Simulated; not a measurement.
# LaSi: single-point calculation

- system: LaSi (Pm-3m, 2 atoms in the cell)
- method: DFT, LDA, plane waves, PAW, no spin polarisation

The structure was built on a prototype by a generator; it need not be a known phase. Figures and captions count atoms from 1; the log counts them from 0 in places.

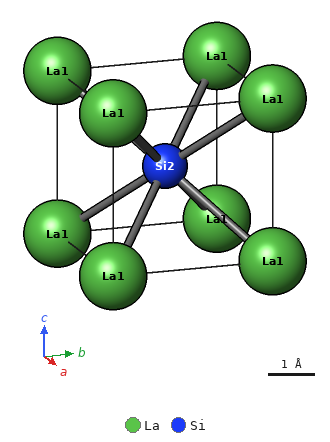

**Figure 1.** The structure as given in the input (ball-and-stick view of the cell of the calculation, seen slightly off an axis; atoms are numbered from 1 in the order of the input). An atom can appear more than once, as a periodic image. Near neighbours in the periodic cell (some may lie outside the picture): La has 8 Si at 3.23 Å; Si has 8 La at 3.23 Å.

Input
```yaml
crystal:
  lattice:
    - [3.7312239563, 0.0, 0.0]
    - [0.0, 3.7312239563, 0.0]
    - [0.0, 0.0, 3.7312239563]
  atoms:
    - { symbol: La, position: [0.0, 0.0, 0.0] }
    - { symbol: Si, position: [0.5, 0.5, 0.5] }
basis:
  ecutwfc: 500
  ecutrho_ratio: 4
kpoints:
  mp_grid: { grid: [10, 10, 10] }
hamiltonian:
  xc: lda
scf:
  occupations: { method: gaussian, width: 0.05 }
output:
  forces: true
  stress: true
  write_density: true
  write_potential: true
  elf: true
  volumetric_format: npy
```

Launch command:
```bash
dft run input.yaml --threads 2 --pin off --max-ram 2662MiB --backend cpu --events-out ev --progress --plain --runs-dir out
```

The program's output
```
Engine: dft, aarch64-unknown-linux-gnu
Pseudopotentials: kind: paw
Pseudopotential: La, paw, valence charge 11, recommended cutoff 420 eV (normal), La.paw
Pseudopotential: Si, paw, valence charge 4, recommended cutoff 420 eV (normal), Si.paw
Functional definition: SPW92
  exchange = slater_x
  correlation = pw_c
Crystal: 2 atoms, lattice volume = 51.946 Å³
Basis set: ecut = 500 eV, 1357 PW (Γ)
Bands: 12, of which v1, the nominal top of the filled ones, is band 8 counted from 1 (7 counted from 0)
Symmetry: 48 space group operations
Space group: Pm-3m (ITA 221), of the structure as read, at distance tolerance 3.7e-5 Å
k-points: 56 of 1000
Non-local potential: La, projectors of the file, l = 0: 3, l = 1: 2, l = 2: 2, l = 3: 3
Non-local potential: Si, projectors of the file, l = 0: 2, l = 1: 2, l = 2: 2
PAW form: soft (Blöchl's): semilocal exchange-correlation on the pseudo side does not see the compensation charge
PAW frozen core: La, regenerated for the run's functional, and the local potential with it (the file was generated under x = pbe(κ = 0.804, μ = 0.2195149727645171), c = pbe(β = 0.06672455060314922))
PAW frozen core: Si, regenerated for the run's functional, and the local potential with it (the file was generated under x = pbe(κ = 0.804, μ = 0.2195149727645171), c = pbe(β = 0.06672455060314922))
PAW one-centre angular grid: La, 590 points (default); XC on 64 Gauss nodes
PAW one-centre angular grid: Si, 110 points (default); XC on 64 Gauss nodes
Initial density: superposition of atomic densities (neutral atoms: chi_scale 0, normalization atom), corrected by the library's trained network
Initial wavefunctions: pseudopotential atomic-orbital guess
Functional: x = slater, c = lda
SCF iter   1: F=—  HF=-6685.631524 eV  |F-HF|=—  |Δ(HF+E_count)|=         —  Δρ=7.69e-3  dr2=2.59e-2  ethr=1.77e-3  ⟨swp⟩=4.8  Hψ=3553  notcnv=0
preconditioner: auto → none  [metal: Δε(μ)=0.002 eV  Ē_g=10.550 eV  σ=0.050 eV  W_gap=0.02  n_scr=6 (ndim 8)  ℏωp=18.6 eV  f_vac=0.000  D(μ)=2.26/eV (n_scr^D=18)  sad-step TF]
SCF iter   2: F=—  HF=-6685.623243 eV  |F-HF|=—  |Δ(HF+E_count)|=   8.28e-3  Δρ=3.07e-3  dr2=4.06e-3  ethr=1.73e-4  ⟨swp⟩=3.0  Hψ=1849  notcnv=0  defer=11
SCF iter   3: F=—  HF=-6685.622072 eV  |F-HF|=—  |Δ(HF+E_count)|=   1.17e-3  Δρ=6.89e-4  dr2=5.15e-4  ethr=2.70e-5  ⟨swp⟩=3.2  Hψ=1334  notcnv=0  defer=11
SCF iter   4: F=—  HF=-6685.622002 eV  |F-HF|=—  |Δ(HF+E_count)|=   7.02e-5  Δρ=3.58e-4  dr2=9.80e-5  ethr=3.44e-6  ⟨swp⟩=2.2  Hψ=1001  notcnv=0  defer=11
SCF iter   5: F=—  HF=-6685.621996 eV  |F-HF|=—  |Δ(HF+E_count)|=   6.22e-6  Δρ=1.49e-4  dr2=1.65e-5  ethr=6.53e-7  ⟨swp⟩=2.3  Hψ=937  notcnv=0  defer=11
SCF iter   6: F=—  HF=-6685.621995 eV  |F-HF|=—  |Δ(HF+E_count)|=   9.93e-7  Δρ=3.75e-5  dr2=8.55e-7  ethr=1.10e-7  ⟨swp⟩=2.1  Hψ=930  notcnv=0  defer=11
SCF iter   7: F=-6685.621995 eV  HF=-6685.621995 eV  |F-HF|=1.27e-8  |Δ(HF+E_count)|=   2.30e-8  Δρ=5.02e-6  dr2=1.63e-8  ethr=6.67e-10  ⟨swp⟩=8.0  Hψ=4999  notcnv=0
SCF 1 converged in 7 iterations: F = -6685.621995 eV  dr2 = 1.63e-8
  greatest PAW one-centre occupation: 0.973 electrons in one spin orbital (limit 2), on the La atom at site 0 (counted from 0), in its partial waves of l = 0
```

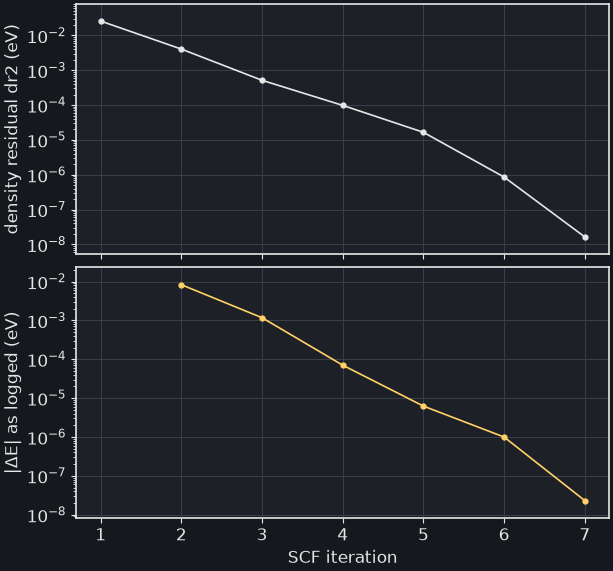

**Figure 2.** Convergence of the self-consistent field: density residual dr2 and size of the energy change against the SCF iteration. The residual falls at every step.

```
SCF converged after 7 iterations
Free energy (F): -6685.621995 eV
Harris-Foulkes:  -6685.621995 eV  (|F-HF|=1.27e-8)
Internal energy: -6685.619152 eV  (E = F + TS)
E sigma→0 (E₀):  -6685.620573 eV
Entropy (-TS):   -0.002843 eV (-1.421 meV/atom)
Fermi energy:    10.384132 eV
--- Per-component energies (eV) ---
  E_band       = -30.594355
  E_kinetic    = 230.491822
  E_local      = -344.934936  (includes V_loc(G=0)·N_el)
  E_nonlocal   = 127.079715
  E_hartree    = 110.333946
  E_xc         = -192.455646
  E_vxc        = -193.594706  (∫ρ·V_xc dr)
  E_paw        = -5730.307661  (= ΣΔE_a)
  E_vpaw       = -70.306206  (= ΣTr[D̂ρ^β])
  E_aug_tail   = 0.000005  (compensation charges beyond the density's cutoff)
  E_ewald      = -886.233443
  E_core_change = 0.407047  (= ΣΔE_core)
  E_smearing   = -0.002843  (= −TS)
  E_closure    = -0.000000  (closes the sum)
  Σ components = -6685.621995   (vs F -6685.621995, Δ=0.00e0)
--- Forces (eV/Å), atoms counted from 1 ---
  atom   1  La    -0.00000000     0.00000000     0.00000000
  atom   2  Si     0.00000000     0.00000000     0.00000000
  max |Σ_I F_I| component: 1.02e-30 eV/Å
--- Stress (GPa, compression-positive) ---
       -4.731834      -0.000000       0.000000
       -0.000000      -4.731834       0.000000
        0.000000       0.000000      -4.731834
  P = ⅓ Tr σ = -4.7318 GPa (-47.318 kbar)
--- Band table (eV; the first three rows and the last of 56) ---
  k-point 0: bands = ["-22.3901", "-5.7176", "-5.7176", "-5.7176", "1.9335", "9.3358", "9.3358", "11.1801", "11.1801", "11.1801", "12.2629", "12.2629"]
  k-point 1: bands = ["-22.3831", "-5.8190", "-5.7085", "-5.7085", "2.0801", "9.2866", "9.4043", "11.0558", "11.0834", "11.0834", "12.2344", "12.2603"]
  k-point 2: bands = ["-22.3645", "-6.0709", "-5.6846", "-5.6846", "2.4789", "8.7717", "9.6012", "10.8053", "10.8053", "11.2270", "12.1445", "12.2553"]
  k-point 55: bands = ["-22.1758", "-6.3023", "-6.3023", "-6.3023", "4.8355", "6.8969", "6.8969", "6.8969", "12.2855", "12.2855", "12.2855", "12.5688"]
```

File rho_z.tsv
```
# z_ang	rho[e/angstrom^3]
# format = dft-planar-average/11
# lattice	3.731223956	0.000000000	0.000000000
# lattice	0.000000000	3.731223956	0.000000000
# lattice	0.000000000	0.000000000	3.731223956
# sites	2
# site	57	0.000000000	0.000000000	0.000000000
# site	14	1.865611978	1.865611978	1.865611978
0.000000	4.559781e-1
0.124374	4.522946e-1
0.248748	4.411196e-1
0.373122	4.214189e-1
0.497497	3.912125e-1
0.621871	3.504094e-1
0.746245	3.039876e-1
0.870619	2.608496e-1
0.994993	2.285501e-1
1.119367	2.090028e-1
1.243741	1.989038e-1
1.368115	1.934852e-1
1.492490	1.896345e-1
1.616864	1.864764e-1
1.741238	1.843041e-1
1.865612	1.835290e-1
1.989986	1.843041e-1
2.114360	1.864764e-1
2.238734	1.896345e-1
2.363109	1.934852e-1
2.487483	1.989038e-1
2.611857	2.090028e-1
2.736231	2.285501e-1
2.860605	2.608496e-1
2.984979	3.039876e-1
3.109353	3.504094e-1
3.233727	3.912125e-1
3.358102	4.214189e-1
3.482476	4.411196e-1
3.606850	4.522946e-1
```

File v_z.tsv
```
# z_ang	v_es[eV]	v_tot[eV]
# format = dft-planar-average/11
# xc	lda
# density_cutoff_ev	2000
# datasets	La=:simpson_from_first_knot:soft:shift=-2456220	Si=:simpson_from_first_knot:soft:shift=-1875348
# lattice	3.731223956	0.000000000	0.000000000
# lattice	0.000000000	3.731223956	0.000000000
# lattice	0.000000000	0.000000000	3.731223956
# sites	2
# site	57	0.000000000	0.000000000	0.000000000
# site	14	1.865611978	1.865611978	1.865611978
0.000000	1.378844e-1	-1.103024e1
0.124374	1.556320e-1	-1.099231e1
0.248748	3.218145e-1	-1.076755e1
0.373122	8.542099e-1	-1.013032e1
0.497497	1.874654e0	-8.939741e0
0.621871	3.327216e0	-7.251081e0
0.746245	4.951129e0	-5.357388e0
0.870619	6.392726e0	-3.656423e0
0.994993	7.330974e0	-2.499528e0
1.119367	7.550947e0	-2.121727e0
1.243741	7.096839e0	-2.506599e0
1.368115	6.243231e0	-3.399546e0
1.492490	5.300449e0	-4.463643e0
1.616864	4.487284e0	-5.415535e0
1.741238	3.946706e0	-6.055410e0
1.865612	3.758185e0	-6.278413e0
1.989986	3.946706e0	-6.055410e0
2.114360	4.487284e0	-5.415535e0
2.238734	5.300449e0	-4.463643e0
2.363109	6.243231e0	-3.399546e0
2.487483	7.096839e0	-2.506599e0
2.611857	7.550947e0	-2.121727e0
2.736231	7.330974e0	-2.499528e0
2.860605	6.392726e0	-3.656423e0
2.984979	4.951129e0	-5.357388e0
3.109353	3.327216e0	-7.251081e0
3.233727	1.874654e0	-8.939741e0
3.358102	8.542099e-1	-1.013032e1
3.482476	3.218145e-1	-1.076755e1
3.606850	1.556320e-1	-1.099231e1
```

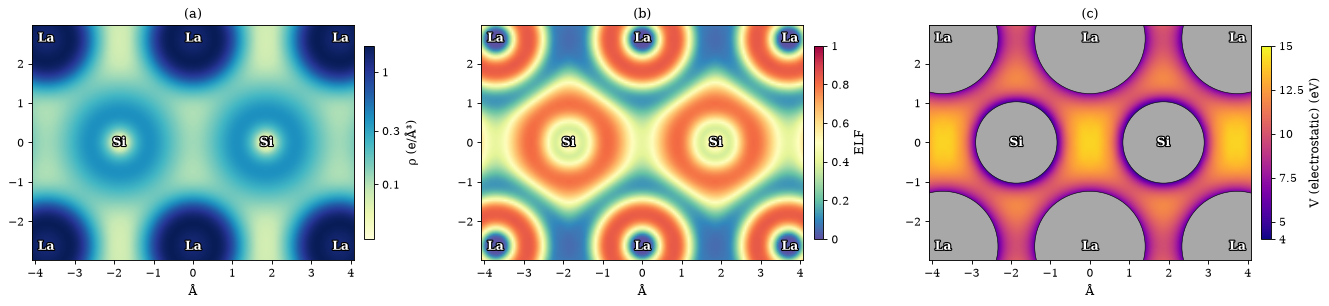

**Figure 3.** (a) valence pseudo-density; (b) electron localisation function; (c) electrostatic potential energy of an electron on the (011) plane of the conventional cell. Grey discs, where drawn, cover atomic cores. Atoms in the plane: La and Si. La–Si (3.23 Å): the density is about 0.16 e/Å³ at the midpoint; the ELF peaks at about 0.80 in the valence shell of Si, 1.0 Å from its nucleus, and drops to about 0.15 between the two atoms; no shared pair; the contact is polar. Away from the nuclei the density in this plane falls to 0.07 e/Å³ at its lowest. The strong features right at La lie inside the PAW spheres (semicore, d or f shells) and say nothing about bonding. Outside the cores the potential energy rises away from the atoms and is highest about 1.8 Å from the nearest atoms; outside the discs it spans about 9 eV, and its zero is arbitrary. The fields are those of the smooth PAW valence density.

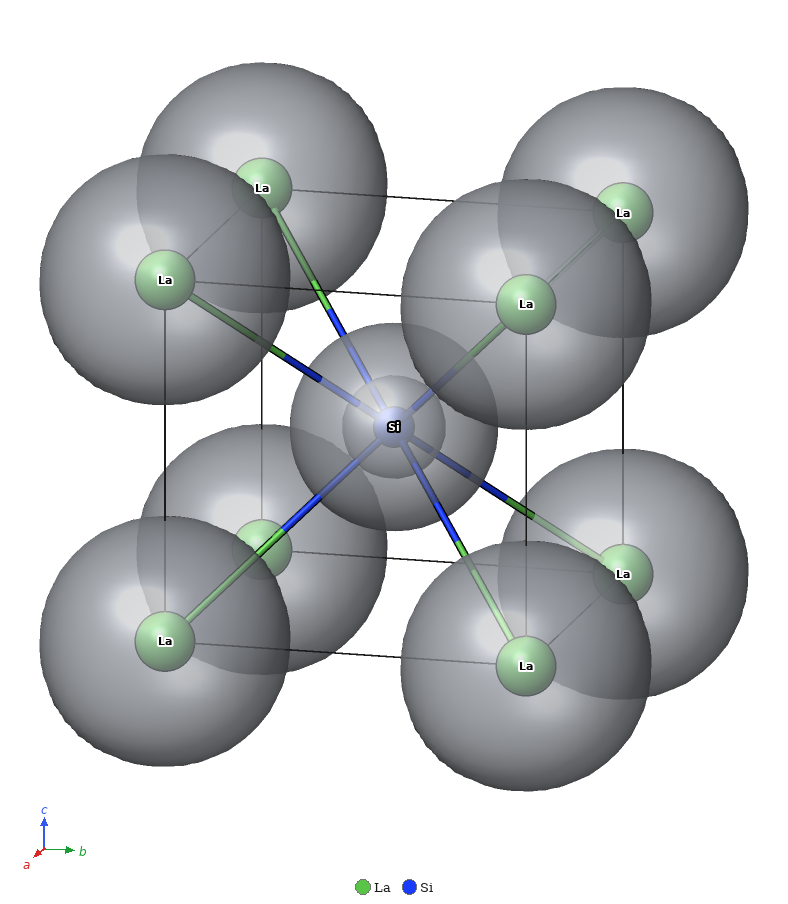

**Figure 4.** Isosurface of the valence pseudo-density at 0.3 e/Å³ (grey), seen slightly off an axis. Sticks mark near contacts. The outline is the cell set on symmetry axes. At this value the density breaks into separate islands; it holds about 60 % of the electrons treated as valence (semicore included). It is pinched off along the La–Si (3.23 Å) contacts. On the grid the lowest density along these lines, outside the cores, is 0.16 e/Å³ (La–Si, 3.23 Å).

Summary

| quantity | value |
| --- | --- |
| outcome | converged |
| space group (tolerance 0.01 Å) | Pm-3m (221) |
| electrons treated | 15 |
| free energy | −6685.6220 eV |
| Fermi energy | 10.384 eV |
| pressure | −4.73 GPa |
| largest force (length of the vector) | under 0.001 eV/Å |
| hardware | 2 threads of Arm Neoverse V2, 24 GiB of memory available, shared host |
| wall time | 2.1 s (CPU time 4 s) |
| peak memory | 0.35 GiB |

Settings chosen away from the usual ones: hamiltonian.xc = "lda".
